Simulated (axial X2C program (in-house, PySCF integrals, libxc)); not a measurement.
Relativistic diatomic calculation for NbSe

- system: NbSe, single determinant with Ω = 3/2.
- method: PBE0, two-component X2C with atomic mean-field Coulomb and Gaunt terms, Nb dyall-cv3z, Se dyall-cv3z (cores contracted) (axial X2C program (in-house, PySCF integrals, libxc))

Input file:
```
{"zs": [41, 34], "q": 0, "bas": ["dyall-cv3z", "dyall-cv3z"], "levels": ["PBE0", "HF", "PBE"], "cc": true, "r0": 2.32, "thr": -1.0, "nmax": 90, "npts": 10, "nst": 2, "ntry": 6}
```

The line is the task of a batch: nuclear charges, charge, bases, the levels to run, a first guess of the distance and further settings. This report covers PBE0 with spin-orbit coupling. The log is that of the reference distance 2.261 Å, started from orbitals converged before.

The run was one of a batch that the task file lists, launched with:
```bash
python <driver script> task.json out
```

Output:
```
two-component X2C + atomic mean field  PBE0
basis functions 256  fitting functions 1291  grid points 5798
iter        total energy     max residual
   1      -6246.544957827     7.10e-05
   2      -6246.544957843     2.85e-05
   3      -6246.544957849     1.42e-05
converged
one-electron -9297.70627730  Coulomb 2935.48859495  exact exchange -51.13594163  xc functional -156.81213007  nuclear repulsion 326.25963380  atomic mean-field constant -2.63883760
```

The points of the curve:

| R (Å) | E (hartree) | dipole (D; origin at the first atom, positive when the second is positive) | highest filled (eV) | lowest empty (eV) |
| --- | --- | --- | --- | --- |
| 2.125 | −6246.536392 | −4.13 | −5.38 | −2.24 |
| 2.193 | −6246.543177 | −4.44 | −5.49 | −2.38 |
| 2.261 | −6246.544958 | −4.74 | −5.60 | −2.52 |
| 2.340 | −6246.542382 | −5.05 | −5.67 | −2.67 |
| 2.419 | −6246.536258 | −5.33 | −5.74 | −2.81 |

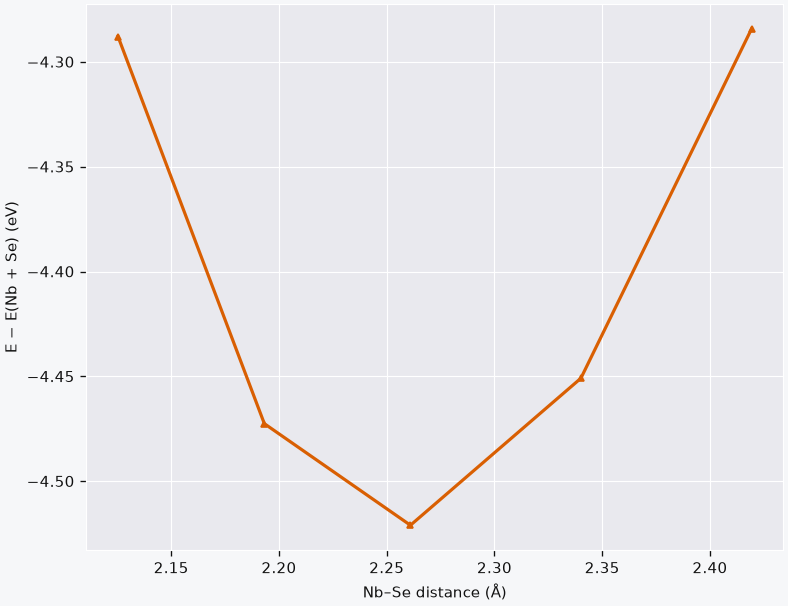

Figure 1. Energy at 5 bond lengths, for one set of occupations held fixed; the line joins the points. A polynomial of degree 3 through 5 points gives rₑ = 2.256 Å, ωₑ = 376.7 cm⁻¹ and Bₑ = 0.07710 cm⁻¹. The minimum lies 4.52 eV below Nb + Se, each computed as one determinant at the same level.

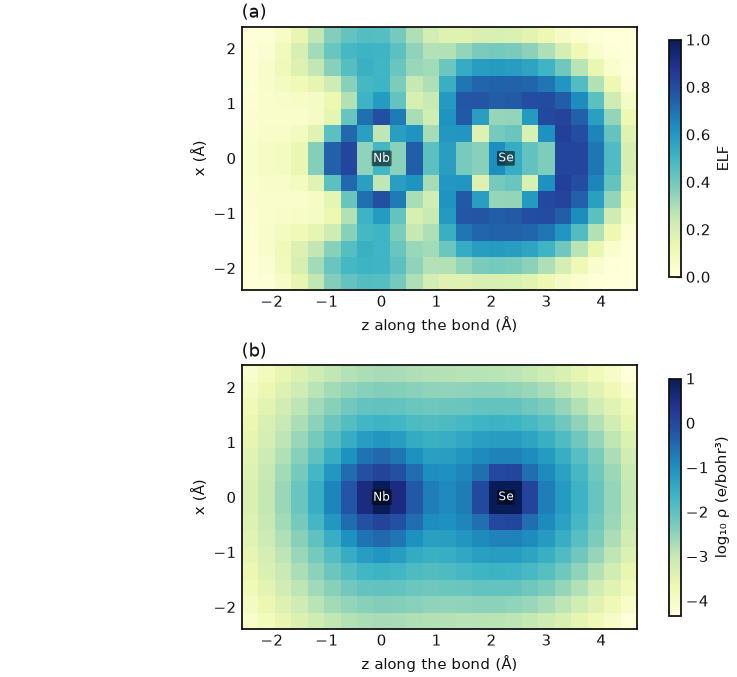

Figure 2. (a) electron localisation function; (b) electron density on a logarithmic scale, in a plane that holds the axis, at 2.26 Å, on points 0.3 Å apart (one half computed, the other mirrored); the structure near the nuclei is finer than these points.

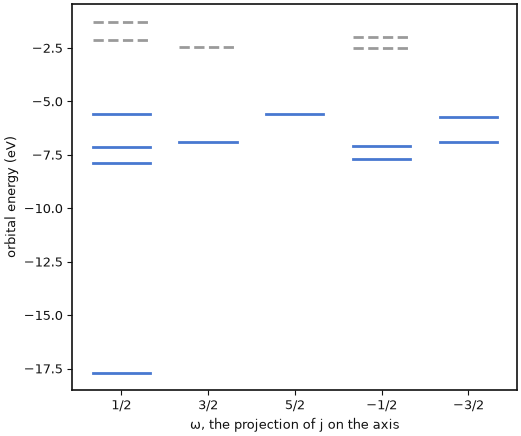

Figure 3. Orbital energies near the frontier at 2.26 Å, filled (solid) and empty (dashed). The highest filled spinor (5/2; 100 % Nb d) lies at −5.60 eV, the lowest empty one (−1/2; 53 % Nb d, 24 % Nb p) at −2.52 eV.

Summary:

- outcome: converged
- bond length rₑ: 2.256 Å
- ωₑ: 376.7 cm⁻¹
- energy at the minimum: −6246.54496 hartree
- depth below the fragments: 4.52 eV
- hardware: 1 thread of Arm Neoverse V1, 24 GiB of memory available, shared host
- wall time: 17 s
- peak memory: 0.8 GiB

Notes:

To bear in mind: 5 of the 10 points asked for were kept.
